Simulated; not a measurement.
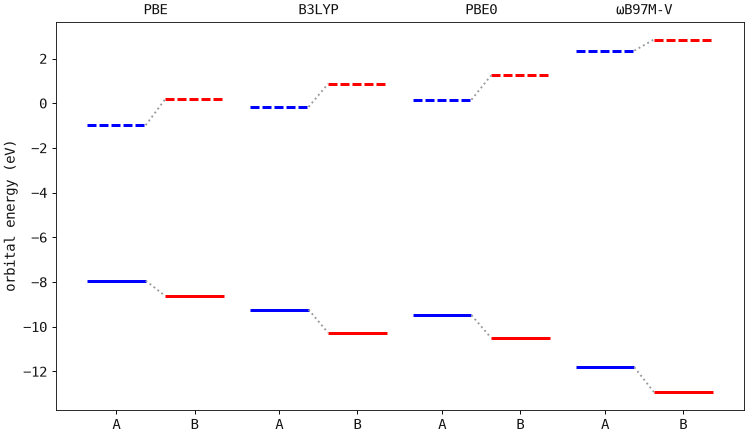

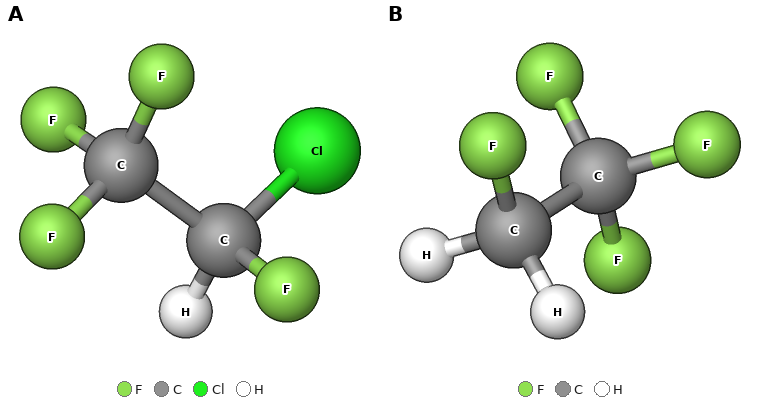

One change: A, C₂HClF₄ (SMILES F[C@H](Cl)C(F)(F)F), becomes B, C₂H₂F₄ (SMILES FCC(F)(F)F). Cl on C is replaced by H. HOMO (solid) and LUMO (dashed) computed in def2-TZVPP at PBE0-D4/def2-TZVP geometries, both minima by their frequencies, gas phase. Empty levels above zero depend strongly on the basis.

**What does the change do to HOMO and LUMO?**

PBE: the HOMO falls by 0.68 eV, the LUMO rises by 1.17 eV, and the separation goes from 6.96 to 8.81 eV. B3LYP: the HOMO falls by 1.04 eV, the LUMO rises by 1.04 eV, and the separation goes from 9.07 to 11.15 eV. PBE0: the HOMO falls by 1.01 eV, the LUMO rises by 1.09 eV, and the separation goes from 9.64 to 11.74 eV. ωB97M-V: the HOMO falls by 1.11 eV, the LUMO rises by 0.50 eV, and the separation goes from 14.16 to 15.78 eV.

**Do the functionals agree on the effect?**

They agree on the direction for both levels; the HOMO shift lies between −1.11 and −0.68 eV and the LUMO shift between 0.50 and 1.17 eV, while the separations themselves differ by up to 7.2 eV between functionals.
